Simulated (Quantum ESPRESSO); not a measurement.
**Core-hole calculation of the P K edge in PIr2 (Fm-3m)**

Aim: the near-edge shape at the P K edge of PIr2 (Fm-3m), and what the core hole does to it.

Method: X-ray absorption near-edge structure, plane-wave PAW PBEsol, one-electron final states by a Lanczos continued fraction, without spin-orbit coupling, in Quantum ESPRESSO 7.5.

The database entry behind the starting cell differs from later determinations by our own check (0.1 to 0.3 % short, probably kX units), so it need not match the best structure at ambient conditions.

### Step 1. Set-up

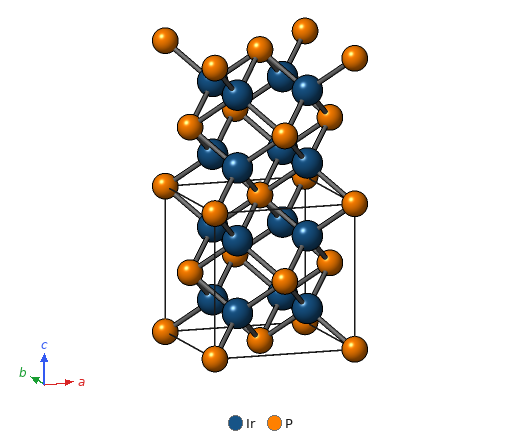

The starting structure, seen slightly off an axis (iridium blue, phosphorus orange). 1×1×2 cells are drawn. This picture shows the conventional cell, with its axes. Some periodic images of atoms are drawn too.

Coordinates:

```cif
data_structure
_symmetry_space_group_name_H-M 'Fm-3m'
_symmetry_Int_Tables_number 225
_cell_length_a 5.5350
_cell_length_b 5.5350
_cell_length_c 5.5350
_cell_angle_alpha 90.000
_cell_angle_beta 90.000
_cell_angle_gamma 90.000
_cell_volume 169.57
loop_
_atom_site_label
_atom_site_type_symbol
_atom_site_symmetry_multiplicity
_atom_site_Wyckoff_symbol
_atom_site_fract_x
_atom_site_fract_y
_atom_site_fract_z
_atom_site_occupancy
Ir1 Ir 8 c 0.25000 0.25000 0.75000 1
P1 P 4 a 0.00000 0.00000 0.00000 1
```

### Step 2. The field without a hole

The ground state comes first: it tells whether the system has a gap, which decides how the excited electron is treated.

The input, scf.in:

```
&control
   calculation='scf', prefix='x', pseudo_dir='../pp', outdir='tmp', tprnfor=.true.
/
&system
   ibrav=0, nat=3, ntyp=2, nbnd=16
   ecutwfc=40, ecutrho=340
   occupations='smearing', smearing='mv', degauss=0.015
/
&electrons
   conv_thr=3.0e-08, electron_maxstep=120
   mixing_beta=0.5
/
ATOMIC_SPECIES
Ir 1.0 Ir.pbesol-n-kjpaw.UPF
P3 1.0 P.pbesol-nl-kjpaw.UPF
CELL_PARAMETERS angstrom
  0.00000000 2.76750000 2.76750000
  2.76750000 0.00000000 2.76750000
  2.76750000 2.76750000 0.00000000
ATOMIC_POSITIONS crystal
Ir   0.75000000 0.75000000 0.75000000
Ir   0.25000000 0.25000000 0.25000000
P3   0.00000000 0.00000000 0.00000000
K_POINTS automatic
8 8 8 0 0 0
```

The input, Ir.pbesol-n-kjpaw.ld1.in:

```
&input
   title='Ir', zed=77., rel=1, iswitch=3, dft='PBESOL',
   config='[Xe] 4f14 6s2 6p0 5d7'
/
&inputp
   file_pseudopw='Ir.pbesol-n-kjpaw.UPF', author='',
   lpaw=.true.,
   pseudotype=3,
   lloc=-1,
   rcloc=2.1,
   which_augfun='PSQ',
   rmatch_augfun_nc=.true.,
   nlcc=.true.,
   new_core_ps=.true.,
   rcore=1.8,
   tm=.true.,
   lgipaw_reconstruction=.true., use_paw_as_gipaw=.true.
/
6
6S  1  0  2.00  0.00  1.90  2.40  0.0
6S  1  0  0.00  0.40  1.90  2.40  0.0
6P  2  1  0.00  0.00  2.30  2.70  0.0
6P  2  1  0.00  6.40  2.30  2.70  0.0
5D  3  2  7.00  0.00  1.10  2.00  0.0
5D  3  2  0.00  4.30  1.10  2.00  0.0
```

The input, P.pbesol-nl-kjpaw.ld1.in:

```
&input
   title='P', zed=15., rel=1, iswitch=3, dft='PBESOL',
   config='[Ne] 3s2 3p3 3d-1'
/
&inputp
   file_pseudopw='P.pbesol-nl-kjpaw.UPF', author='',
   lpaw=.true.,
   pseudotype=3,
   lloc=2,
   which_augfun='PSQ',
   rmatch_augfun_nc=.true.,
   nlcc=.true.,
   new_core_ps=.true.,
   rcore=1.5,
   tm=.true.,
   lgipaw_reconstruction=.true., use_paw_as_gipaw=.true.
/
5
3S  1  0  2.00  0.00  1.50  1.80  0.0
3S  1  0  0.00  6.00  1.50  1.80  0.0
3P  2  1  3.00  0.00  1.50  1.80  0.0
3P  2  1  0.00  3.00  1.50  1.80  0.0
3D  3  2  0.00  1.50  1.70  1.70  0.0
```

On the command line:

```bash
> OMP_NUM_THREADS=1 mpirun --oversubscribe --bind-to none -np 4 pw.x -nk 4 -in scf.in > scf.out
```

The log of the run:

```text
     [... banner and references ...]
using ibrav=0 with symmetry is DISCOURAGED, use correct ibrav instead

     G-vector sticks info
     --------------------

     Using Slab Decomposition

     bravais-lattice index     =            0
     lattice parameter (alat)  =       7.3961  a.u.
     unit-cell volume          =     286.0813 (a.u.)^3
     number of atoms/cell      =            3
     number of atomic types    =            2
     number of electrons       =        23.00
     number of Kohn-Sham states=           16
     kinetic-energy cutoff     =      40.0000  Ry
     charge density cutoff     =     340.0000  Ry
     scf convergence threshold =      3.0E-08
     mixing beta               =       0.5000
     number of iterations used =            8  plain     mixing
     Exchange-correlation= SLA  PW   PSX  PSC
                           (   1   4  10   8   0   0   0)

     celldm(1)=   7.396078  celldm(2)=   0.000000  celldm(3)=   0.000000
     celldm(4)=   0.000000  celldm(5)=   0.000000  celldm(6)=   0.000000

     crystal axes: (cart. coord. in units of alat)
               a(1) = (   0.000000   0.707107   0.707107 )
               a(2) = (   0.707107   0.000000   0.707107 )
               a(3) = (   0.707107   0.707107   0.000000 )

     reciprocal axes: (cart. coord. in units 2 pi/alat)
               b(1) = ( -0.707107  0.707107  0.707107 )
               b(2) = (  0.707107 -0.707107  0.707107 )
               b(3) = (  0.707107  0.707107 -0.707107 )

     PseudoPot. #1 for Ir:     Pseudo is Projector augmented-wave + core cor, Zval =  9.0

     ../pp/P.pbesol-nl-kjpaw.UPF
     Pseudo is Projector augmented-wave + core cor, Zval =  5.0
     Shape of augmentation charge: PSQ
     Using radial grid of 1147 points,  4 beta functions with:
                l(1) =   0
                l(2) =   0
                l(3) =   1
                l(4) =   1
     Q(r) pseudized with 0 coefficients

     atomic species   valence    mass     pseudopotential
     Ir                9.00     1.00000     Ir( 1.00)
     P3                5.00     1.00000     P ( 1.00)

     48 Sym. Ops., with inversion, found

   Cartesian axes

     site n.     atom                  positions (alat units)
         1        Ir     tau(   1) = (   1.0606602   1.0606602   1.0606602  )
         2        Ir     tau(   2) = (   0.3535534   0.3535534   0.3535534  )
         3        P3     tau(   3) = (   0.0000000   0.0000000   0.0000000  )

     number of k points=    29  Marzari-Vanderbilt smearing, width (Ry)=  0.0150
                       cart. coord. in units 2pi/alat
        k(    1) = (   0.0000000   0.0000000   0.0000000), wk =   0.0039062
        k(    2) = (   0.0883883   0.0883883  -0.0883883), wk =   0.0312500
        k(    3) = (   0.1767767   0.1767767  -0.1767767), wk =   0.0312500
        k(    4) = (   0.2651650   0.2651650  -0.2651650), wk =   0.0312500
        k(    5) = (  -0.3535534  -0.3535534   0.3535534), wk =   0.0156250
[...]
k(   27) = (   0.0000000  -0.3535534   0.5303301), wk =   0.0937500
        k(   28) = (  -0.7071068   0.1767767  -0.0000000), wk =   0.0468750
        k(   29) = (  -0.7071068   0.3535534   0.0000000), wk =   0.0234375

     Dense  grid:    30395 G-vectors     FFT dimensions: (  45,  45,  45)

     Smooth grid:     9841 G-vectors     FFT dimensions: (  30,  30,  30)

     Initial potential from superposition of free atoms

     starting charge      22.9996, renormalised to      23.0000
     Starting wfcs are   22 randomized atomic wfcs
     Checking if some PAW data can be deallocated...

     per-process dynamical memory:    31.3 Mb

     Self-consistent Calculation

     iteration #  1     ecut=    40.00 Ry     beta= 0.50
     Davidson diagonalization with overlap
     ethr =  1.00E-02,  avg # of iterations =  3.6

     Threshold (ethr) on eigenvalues was too large:
[...]
ethr =  5.25E-08,  avg # of iterations =  3.0

     total energy              =   -1477.48644044 Ry
     estimated scf accuracy    <       0.00000008 Ry

     iteration #  7     ecut=    40.00 Ry     beta= 0.50
     Davidson diagonalization with overlap
     ethr =  3.31E-10,  avg # of iterations = 15.1

     total energy              =   -1477.48644132 Ry
     estimated scf accuracy    <       0.00000024 Ry

     iteration #  8     ecut=    40.00 Ry     beta= 0.50
     Davidson diagonalization with overlap
     ethr =  3.31E-10,  avg # of iterations =  3.2

     End of self-consistent calculation

          k = 0.0000 0.0000 0.0000 (  1243 PWs)   bands (ev):

     1.8156   8.7293   8.7293   8.7293  10.3777  10.3777  15.8135  15.8135
    15.8135  16.7122  17.9880  17.9880  20.7833  20.7834  20.7834  21.2867

          k = 0.0884 0.0884-0.0884 (  1242 PWs)   bands (ev):

     2.0101   8.6440   8.8604   8.8604  10.5526  10.5526  15.3945  15.5416
    15.5416  17.2135  17.2221  17.2221  19.3038  20.6610  20.6610  21.5697

          k = 0.1768 0.1768-0.1768 (  1227 PWs)   bands (ev):

     2.5241   8.5056   9.2186   9.2186  11.0691  11.0691  14.4818  14.8000
[...]
k = 0.2652 0.2652-0.2652 (  1221 PWs)   bands (ev):

[...]
k =-0.3536-0.3536 0.3536 (  1224 PWs)   bands (ev):

[...]
k = 0.1768 0.0000 0.0000 (  1235 PWs)   bands (ev):

[...]
k = 0.2652 0.0884-0.0884 (  1233 PWs)   bands (ev):

[...]
k = 0.3536 0.1768-0.1768 (  1230 PWs)   bands (ev):

[...]
k =-0.2652-0.4419 0.4419 (  1215 PWs)   bands (ev):

[...]
k =-0.1768-0.3536 0.3536 (  1220 PWs)   bands (ev):

[...]
k =-0.0884-0.2652 0.2652 (  1232 PWs)   bands (ev):

[...]
k = 0.0000-0.1768 0.1768 (  1229 PWs)   bands (ev):

[...]
k = 0.3536 0.0000 0.0000 (  1243 PWs)   bands (ev):

[...]
k = 0.4419 0.0884-0.0884 (  1234 PWs)   bands (ev):

[...]
k =-0.1768-0.5303 0.5303 (  1225 PWs)   bands (ev):

[...]
k = 0.0000-0.3536 0.3536 (  1211 PWs)   bands (ev):

[...]
k = 0.5303-0.0000 0.0000 (  1230 PWs)   bands (ev):

[...]
k = 0.0000-0.5303 0.5303 (  1214 PWs)   bands (ev):

[...]
k =-0.7071 0.0000 0.0000 (  1234 PWs)   bands (ev):

[...]
k = 0.3536 0.1768 0.0000 (  1228 PWs)   bands (ev):

[...]
k =-0.1768-0.3536 0.5303 (  1208 PWs)   bands (ev):

[...]
k =-0.1768-0.5303 0.7071 (  1230 PWs)   bands (ev):

[...]
k =-0.0884-0.4419 0.6187 (  1213 PWs)   bands (ev):

[...]
k = 0.0000-0.3536 0.5303 (  1216 PWs)   bands (ev):

[...]
k =-0.7071 0.1768-0.0000 (  1218 PWs)   bands (ev):

[...]
14.1527  14.6863  15.1968  15.9085  18.0540  18.1358  22.2816  23.3351

          k =-0.7071 0.3536 0.0000 (  1216 PWs)   bands (ev):

     3.8429   8.7161   8.7161  10.7215  11.9991  11.9991  12.1917  13.7970
    13.7970  14.5787  14.9419  15.3453  18.1866  18.1866  23.6995  23.6998

     the Fermi energy is    16.3300 ev

!    total energy              =   -1477.48644139 Ry
     total all-electron energy =    -71974.654294 Ry
     estimated scf accuracy    <       0.00000002 Ry
     smearing contrib. (-TS)   =       0.00070721 Ry
     internal energy E=F+TS    =   -1477.48714859 Ry

     The total energy is F=E-TS. E is the sum of the following terms:
     one-electron contribution =      38.37565592 Ry
     hartree contribution      =       7.87256480 Ry
     xc contribution           =     -51.63485572 Ry
     ewald contribution        =    -112.64776555 Ry
     one-center paw contrib.   =   -1359.45274805 Ry

     convergence has been achieved in   8 iterations

     Forces acting on atoms (cartesian axes, Ry/au):

     atom    1 type  1   force =    -0.00000000    0.00000000   -0.00000000
     atom    2 type  1   force =     0.00000000   -0.00000000    0.00000000
     atom    3 type  2   force =     0.00000000    0.00000000   -0.00000000

     Total force =     0.000000     Total SCF correction =     0.000000

     XML data file, charge density, pseudopotentials, collected wavefunctions

=------------------------------------------------------------------------------=
   JOB DONE.
=------------------------------------------------------------------------------=
```

It took 7.8 s on 4 MPI ranks of Arm Neoverse V1, shared host; peak memory 0.09 GiB; 31 s of CPU time.

Absorbing atoms carry a label of their own (element plus a letter or digit), as the spectrum program needs them as separate species.

The mesh shows no gap, so the system is treated as a metal and the core electron is put at the Fermi level (neutral cell).

### Step 3. Spectrum without a core hole, P atom 3

This cheap baseline ignores the attraction of the hole: it shows the absorber's empty states as they are in the ground state.

The absorber has 8 Ir at 2.40 Å (cubic, site symmetry m-3m).

The input, xspectra.in:

```
&input_xspectra
   calculation='xanes_dipole', edge='K'
   prefix='x', outdir='tmp', xiabs=2, xe0=16.33
   xonly_plot=.false., x_save_file='xanes.sav'
   xniter=3000, xcheck_conv=20, xerror=0.005
   xcoordcrys=.false., xepsilon(1)=1, xepsilon(2)=0, xepsilon(3)=0
/
&plot
   xnepoint=413, xemin=-10, xemax=45, terminator=.true., cut_occ_states=.true.
   xgamma=0.4
/
&pseudos
   filecore='../P.wfc'
/
&cut_occ
   cut_desmooth=0.1, cut_stepl=0.05, cut_stepu=0.05, cut_ierror=1e-5
/
9 9 9 0 0 0
```

On the command line:

```bash
> OMP_NUM_THREADS=1 mpirun --oversubscribe --bind-to none -np 4 xspectra.x -nk 4 -in xspectra.in > xspectra.out
```

The log of the run:

```text
     [... banner and references ...]
Reading input_file

     calculation: xanes_dipole

     xepsilon  [cartesian coordinates]:   1.000000   0.000000   0.000000

     xonly_plot: FALSE
        => complete calculation: Lanczos + spectrum plot

     filecore (core-wavefunction file): ../P.wfc

     main plot parameters:
        cut_occ_states: TRUE
        gamma_mode:  constant
        -> using xgamma [eV]:  0.40
        xemin [eV]: -10.00
        xemax [eV]:  45.00
        xnepoint:  413
        xe0 [eV]:  16.330000 (energy zero read in input file)

[...]
Results of STEP 1 successfully written in x_save_file
     x_save_file name:
     ->  xanes.sav
     x_save_file version:  2

     ... End STEP 1 ...

     ... Begin STEP 2 ...

     The spectrum is calculated using the following parameters:
        xe0 [eV]:   16.3300
        the occupied states are elimintate from the spectrum
        xemin [eV]: -10.00
        xemax [eV]:  45.00
        xnepoint:  413
        constant broadening parameter [eV]:    0.400
        Core level energy [eV]:  -2146.
         (from electron binding energy of neutral atoms in X-ray data booklet)

     Cross-section successfully written in xanes.dat

     ... End STEP 2 ...

                                END JOB XSpectra
```

Wall time 31 s (4 MPI ranks); peak memory 0.1 GiB; 2.1 min of CPU time.

The P K spectrum, P atom 3, no core hole (energy from the energy zero of the input (xe0, at the border of filled and empty states); intensity scaled to a mean of 1 over the first 20 eV; the points at xe0, where the cut of filled states can leave a spike, are interpolated):

```
E (eV)  intensity
  -2.0       0.04
  -0.5       0.09
   1.0       0.34
   2.5       1.22
   4.0       1.54
   5.5       0.85
   7.0       1.44
   8.5       2.05
  10.0       0.74
  11.5       1.08
  13.0       0.81
  14.5       0.88
  16.0       0.75
  17.5       1.04
  19.0       0.64
  20.5       0.66
  22.0       0.46
  23.5       0.44
  25.0       0.43
  26.5       0.59
  28.0       0.64
  29.5       0.70
  31.0       1.16
```

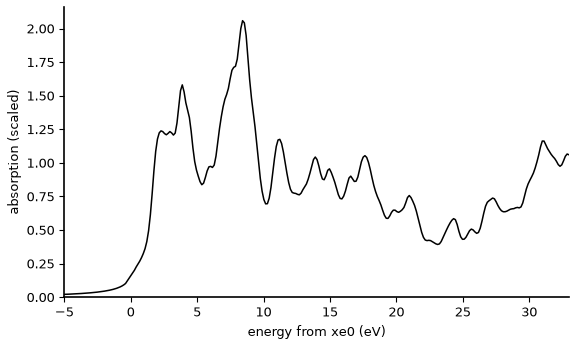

The P K edge, P atom 3, no core hole: main maxima at 2.3, 3.9 and 8.4 eV.

Main maxima below 24 eV (height): 2.3 eV (1.24), 3.9 eV (1.58), 8.4 eV (2.06), 11.2 eV (1.18), 13.9 eV (1.04) and 17.6 eV (1.05). A K edge sees empty p states on the absorber.

### Step 4. Another broadening

The final state's lifetime shortens with energy, so measured features broaden above the edge; the saved Lanczos coefficients are redrawn with a width that grows.

The input, xspectra_plot.in:

```
&input_xspectra
   calculation='xanes_dipole', edge='K'
   prefix='x', outdir='tmp', xiabs=2, xe0=16.33
   xonly_plot=.true., x_save_file='xanes.sav'
   xniter=3000, xcheck_conv=20, xerror=0.005
   xcoordcrys=.false., xepsilon(1)=1, xepsilon(2)=0, xepsilon(3)=0
/
&plot
   xnepoint=413, xemin=-10, xemax=45, terminator=.true., cut_occ_states=.true.
   gamma_mode='variable', gamma_energy(1)=4, gamma_energy(2)=25, gamma_value(1)=0.3, gamma_value(2)=2.5
/
&pseudos
   filecore='../P.wfc'
/
&cut_occ
   cut_desmooth=0.1, cut_stepl=0.05, cut_stepu=0.05, cut_ierror=1e-5
/
9 9 9 0 0 0
```

On the command line:

```bash
> OMP_NUM_THREADS=1 xspectra.x -in xspectra_plot.in > xspectra_plot.out
```

The log of the run:

```text
     [... banner and references ...]
Reading input_file
     -------------------------------------------------------------------------

     calculation: xanes_dipole

     xonly_plot: TRUE
        => only the spectrum plot

     main plot parameters:
        cut_occ_states: TRUE
        gamma_mode:  variable
        -> first, constant up to point ( 4.00, 0.30) [eV]
        -> then, linear up to point (25.00, 2.50) [eV]
        -> finally, constant up to xemax
        xemin [eV]: -10.00
        xemax [eV]:  45.00
        xnepoint:  413
[...]
xemin [eV]: -10.00
        xemax [eV]:  45.00
        xnepoint:  413
        energy-dependent broadening parameter:
         -> first, constant up to point ( 4.00, 0.30) [eV]
         -> then, linear up to point (25.00, 2.50) [eV]
         -> finally, constant up to xemax
        Core level energy [eV]:  -2146.
         (from electron binding energy of neutral atoms in X-ray data booklet)

     Cross-section successfully written in xanes.dat

     -------------------------------------------------------------------------
                                END JOB XSpectra
     -------------------------------------------------------------------------
[key lines of the parts left out:]
Fermi level [eV]:  16.5369
```

Run time: 6.4 s. Hardware: 1 MPI rank; peak memory 0.08 GiB.

With a Lorentzian half width 0.3 eV up to 4 eV, rising linearly to 2.5 eV at 25 eV, the maxima are 2.1 eV (1.34), 2.9 eV (1.30), 3.9 eV (1.78), 8.3 eV (1.71) and 11.1 eV (1.00).

### Step 5. Supercell without a hole, the energy reference

The photon energy needs a difference of total energies, so the cell and mesh of the coming hole run are first run without a hole.

The input, scf.in:

```
&control
   calculation='scf', prefix='x', pseudo_dir='../pp', outdir='tmp', tprnfor=.true.
/
&system
   ibrav=0, nat=12, ntyp=2, nbnd=57
   ecutwfc=40, ecutrho=340
   occupations='smearing', smearing='mv', degauss=0.015
/
&electrons
   conv_thr=1.2e-07, electron_maxstep=120
   mixing_beta=0.5
/
ATOMIC_SPECIES
Ir 1.0 Ir.pbesol-n-kjpaw.UPF
P 1.0 P.pbesol-nl-kjpaw.UPF
CELL_PARAMETERS angstrom
  0.00000000 -5.53500000 0.00000000
  -5.53500000 0.00000000 0.00000000
  0.00000000 0.00000000 -5.53500000
ATOMIC_POSITIONS crystal
Ir   0.25000000 0.25000000 0.25000000
Ir   0.75000000 0.25000000 0.75000000
Ir   0.25000000 0.75000000 0.75000000
Ir   0.75000000 0.75000000 0.25000000
Ir   0.75000000 0.75000000 0.75000000
Ir   0.25000000 0.75000000 0.25000000
Ir   0.75000000 0.25000000 0.25000000
Ir   0.25000000 0.25000000 0.75000000
P    0.00000000 0.00000000 0.00000000
P    0.50000000 0.00000000 0.50000000
P    0.00000000 0.50000000 0.50000000
P    0.50000000 0.50000000 0.00000000
K_POINTS automatic
5 5 5 0 0 0
```

On the command line:

```bash
> OMP_NUM_THREADS=1 mpirun --oversubscribe --bind-to none -np 4 pw.x -nk 4 -in scf.in > scf.out
```

The log of the run:

```text
     [... banner and references ...]
[banner, memory and clock lines left out]
Found identity + ( -0.5000  0.0000 -0.5000) symmetry
     This is a supercell, fractional translations are disabled
     using ibrav=0 with symmetry is DISCOURAGED, use correct ibrav instead

     G-vector sticks info

     bravais-lattice index     =            0
     lattice parameter (alat)  =      10.4596  a.u.
     unit-cell volume          =    1144.3252 (a.u.)^3
[...]
atom    3 type  1   force =     0.00000168   -0.00000168    0.00000168
[...]
atom   11 type  2   force =    -0.00000000   -0.00000000   -0.00000000
     atom   12 type  2   force =    -0.00000000   -0.00000000   -0.00000000

     Total force =     0.000008     Total SCF correction =     0.000041
     SCF correction compared to forces is large: reduce conv_thr to get better values

     XML data file, charge density, pseudopotentials, collected wavefunctions
[key lines of the parts left out:]
!    total energy              =   -5909.93622601 Ry
the Fermi energy is    16.2844 ev
convergence has been achieved in  13 iterations
```

The job ended after 53 s (4 MPI ranks; peak memory 0.24 GiB).

Reference energy: -3917060.106 eV with the cores included.

[end of part 1 of 4]

[Banner, clock and machine lines of the logs are left out without a mark of their own.]

[Logs are printed without paths, hosts, clocks, repeated set-up lines and the standing remarks that a program may print on its own settings, such as how far it seeks lower states.]

[Hosts, paths, dates, database ids (printed as entryN), source tags and the programs' standing remarks are cut or masked in the printed files.]

[Lists of maxima count a maximum above −3 eV only where it reaches 4 % of the highest in the window and stands out from its surroundings by 2 % of it (1.5 % where it reaches 55 %); shoulders and weaker maxima are passed over, and of the rest the first, up to two pre-edge ones and the few strongest are named.]
